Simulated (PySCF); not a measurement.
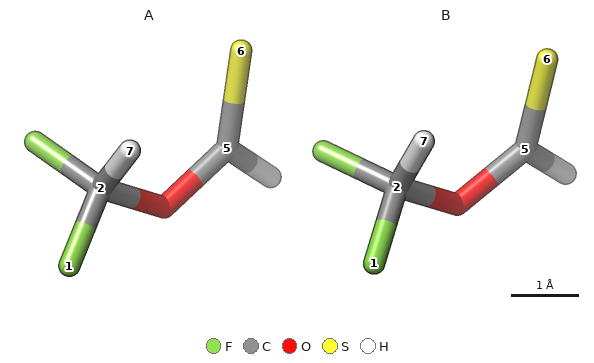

Two geometries of C₂H₂F₂OS, drawn at one scale. One is the start of a relaxation, the other its converged end. A stick model, seen at a tilt.

Computed with PBE0-D3(BJ)/def2-SVP geometry optimisation, gas phase (PySCF 2.14.0, density-fitted response routines). 

Question: Which geometry has the lower energy?

Answer: Structure A is the relaxed one. The start comes from GFN2-xTB. The energy falls by 4.33 kJ/mol in 9 geometry steps. Largest force component: 1.2 eV/Å at the start, 0.0084 eV/Å at the end. The atom that moves furthest after the best rigid fit is the S atom (0.26 Å). Largest moves by element: S 0.26 Å, F 0.19 Å, H 0.19 Å, O 0.10 Å, C 0.05 Å. Near-neighbour distances that change, for instance: C–O 1.375 → 1.392 Å, C–H 1.086 → 1.100 Å, C–F 1.343 → 1.331 Å, C–S 1.608 → 1.616 Å. Bond angles that change, for instance: F–C–O 108.1° → 105.9°.

Cost: the PBE0-D3(BJ)/def2-SVP geometry optimisation behind this (8 atoms in its input) took 29 s (wall time) on one thread (processor not recorded).
